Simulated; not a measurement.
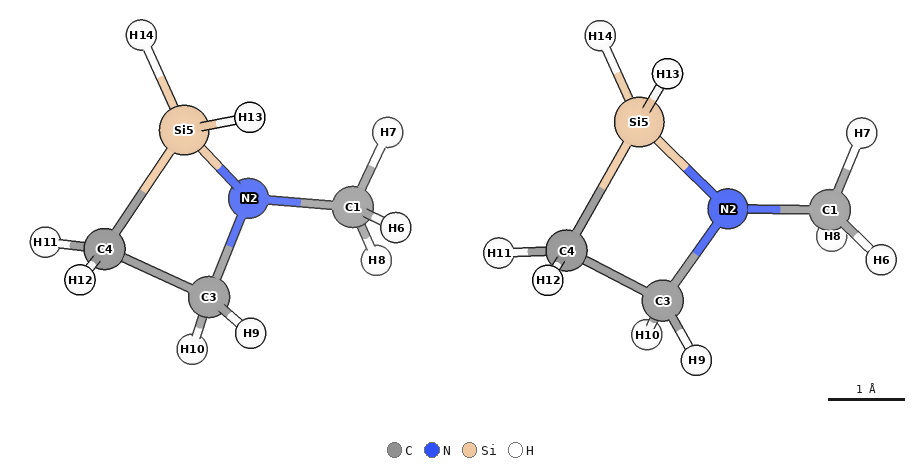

Two geometries of C$_{3}$H$_{9}$NSi, drawn at one scale. One is the start of a relaxation, the other its converged end. A ball-and-stick model, seen at a tilt.

Theory: RKS revPBE/6-31G. (no spin polarisation; force threshold 0.02 eV/Å; at most 40 steps)

**Which one is relaxed?**

The right one is the relaxed one. The run prepares the start of a later molecular dynamics calculation, from a guessed geometry. The energy falls by 1.074 eV in 12 accepted moves (13 points after the start). The largest force component goes from 3.1 to 0.0045 eV/Å. The line search rejected the trial step at point 9 of the run, counted from 0. The forces were under the threshold at step 10 (counted from 0), but the run went on from there. The atom that moves furthest after the best rigid fit is H13 (0.81 Å). By element the largest moves are H 0.81 Å, N 0.49 Å, C 0.23 Å, Si 0.13 Å. Some distances before and after: N2–Si5 1.694 → 1.800 Å, C3–C4 1.654 → 1.577 Å, C4–H12 1.035 → 1.101 Å, C1–N2 1.391 → 1.453 Å. Bond angles that change, for instance: C1–N2–C3 107.9° → 123.4°, C1–N2–Si5 127.4° → 139.8°, H13–Si5–H14 117.4° → 105.7°. Among other motions, torsion angles change about C3–C4 by about 25°, C4–Si5 by about 20°.

The revPBE/6-31G relaxation behind this (14 atoms in its input) took 26 s on one thread (processor not recorded). Command: `dft run input.yaml --threads 1 --pin off --max-ram 2048MiB --backend cpu --events-out ev --progress --plain --runs-dir out`. The program was a development build.
